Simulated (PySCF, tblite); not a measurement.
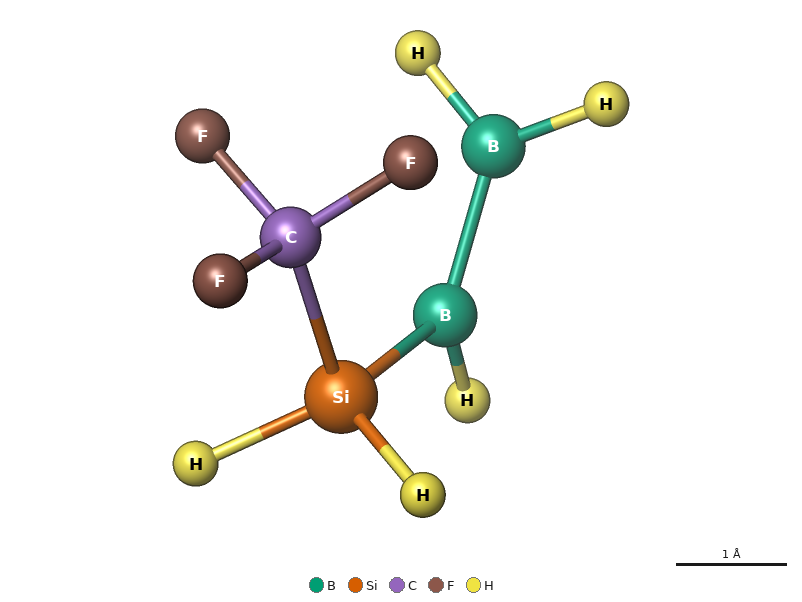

Every bond is drawn as one stick, whatever its order.

Computed geometry: GFN2-xTB optimisation. A GFN2-xTB frequency run at this geometry shows a minimum.

Count the atoms of each element.

CH5B2F3Si, 12 atoms: 1 carbon, 5 hydrogen, 2 boron, 3 fluorine and 1 silicon.

Count the bonded pairs by element.

3 C–F, 3 B–H, 2 Si–H, 1 B–B, 1 B–Si, 1 C–Si.

Does it have rings?

It has no ring.

Write the SMILES.

BB[SiH2]C(F)(F)F

The parts below concern this one geometry. Atoms keep their numbers from picture to picture.

## Shape

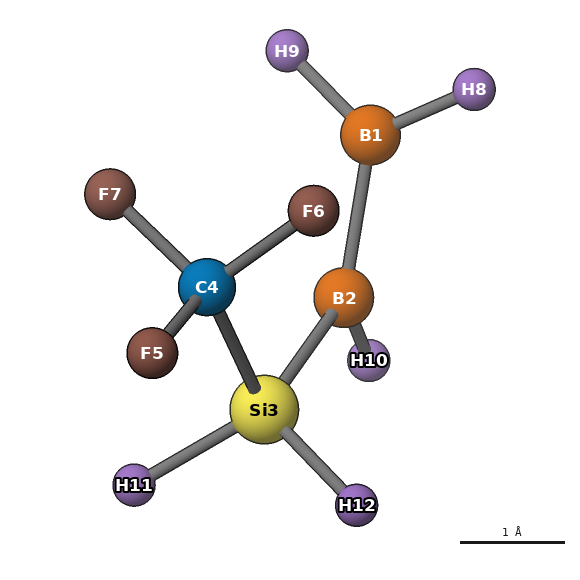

The atoms are numbered. A GFN2-xTB frequency run at this geometry shows a minimum.

Give the bond lengths.

| bond | length (Å) | order |
| --- | --- | --- |
| B1–B2 | 1.601 | single |
| B1–H8 | 1.173 | single |
| B1–H9 | 1.173 | single |
| B2–Si3 | 1.965 | single |
| B2–H10 | 1.174 | single |
| Si3–C4 | 1.960 | single |
| Si3–H11 | 1.473 | single |
| Si3–H12 | 1.472 | single |
| C4–F5 | 1.347 | single |
| C4–F6 | 1.354 | single |
| C4–F7 | 1.354 | single |

## NMR shielding

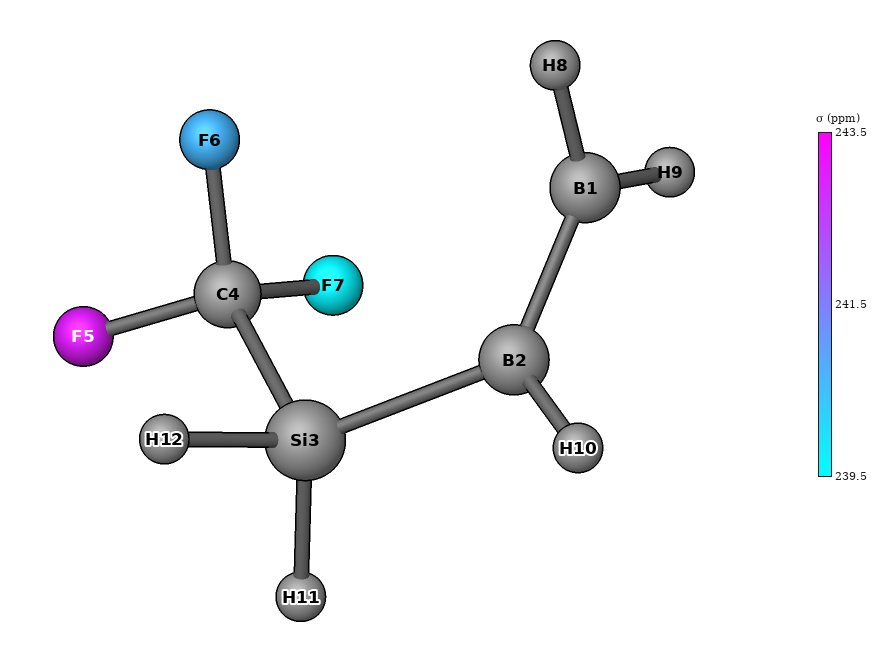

Atoms are coloured by their isotropic NMR shieldings (F only, the others grey). A GFN2-xTB frequency run at this geometry shows a minimum. Level of theory: GIAO PBE0/pcSseg-1 NMR shielding, non-relativistic, gas phase (PySCF 2.14.0).

List the isotropic NMR shieldings of the F atoms.

| atom | σ (ppm) |
| --- | --- |
| F5 | 243.0 |
| F6 | 240.6 |
| F7 | 239.6 |

## Quadrupole coupling

A GFN2-xTB frequency run at this geometry shows a minimum. Electric field gradients from the ground-state density, PBE0/pcSseg-1 (PySCF 2.14.0), non-relativistic apart from any core potentials.

Give the largest field-gradient component, the quadrupole coupling constant and the asymmetry for 11B at B1 (Q = 40.59 mb), 11B at B2 (Q = 40.59 mb).

```json
{"atom": "B1", "V_zz (a.u.)": "0.650", "e²qQ/h (MHz)": "6.20", "η": "0.15"}
{"atom": "B2", "V_zz (a.u.)": "0.632", "e²qQ/h (MHz)": "6.03", "η": "0.26"}
```

## Charges

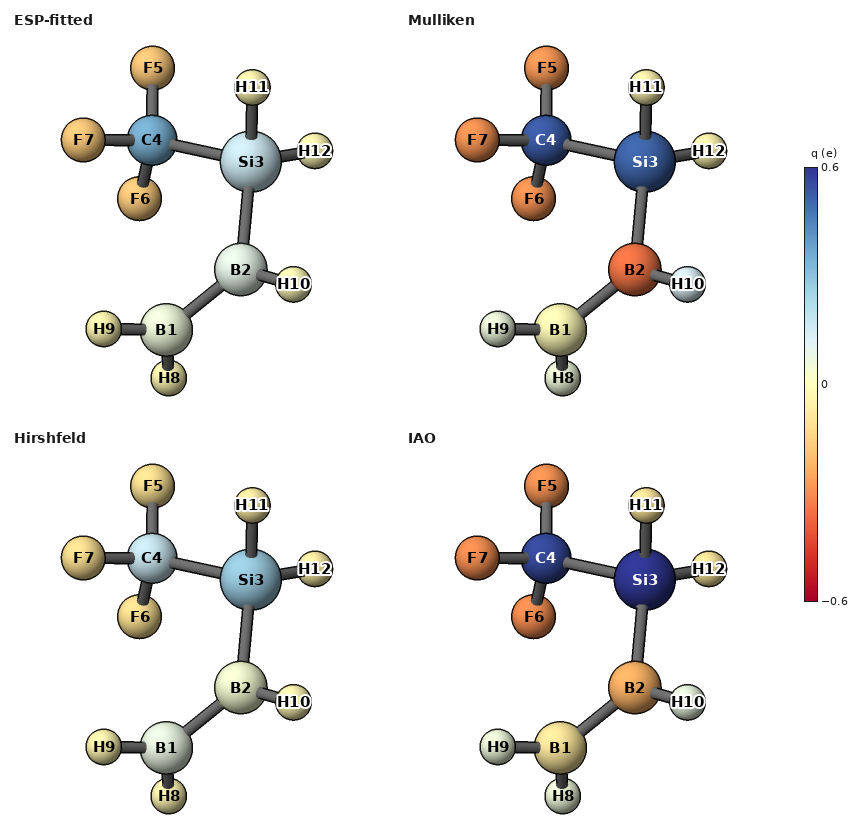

Atomic charges of one calculation by 4 schemes, on one colour scale. A GFN2-xTB frequency run at this geometry shows a minimum. Method: PBE0/pcSseg-1 (PySCF 2.14.0).

On which atom do the schemes disagree most?

On B2 (from −0.34 to 0.09 e); Si3 (from 0.15 to 0.59 e).

List the charges (e), one line for each set of equivalent atoms.

```tsv
atom	ESP-fitted	Mulliken	Hirshfeld	IAO
B1	0.06	−0.01	0.08	−0.08
B2	0.09	−0.34	0.04	−0.22
Si3	0.15	0.51	0.27	0.59
C4	0.35	0.52	0.16	0.56
F5	−0.17	−0.27	−0.11	−0.28
F6	−0.17	−0.28	−0.11	−0.29
F7	−0.17	−0.28	−0.11	−0.29
H8	−0.03	0.06	−0.03	0.06
H9	−0.03	0.06	−0.03	0.06
H10	−0.02	0.12	−0.03	0.07
H11	−0.03	−0.04	−0.06	−0.09
H12	−0.03	−0.04	−0.06	−0.08
```

Mulliken values depend strongly on the basis set and can even reverse the polarity of a bond. The geometry is semi-empirical. Around B, Si such bond lengths and angles can be off by a tenth of an ångström or more and by several degrees, and values that hang on the shape move with them.

Wall times with 12 atoms in the input: PBE0/pcSseg-1 NMR shielding in PySCF, 37 s, on one thread of Arm Neoverse N1. The hosts were shared with other jobs, which can slow a run.
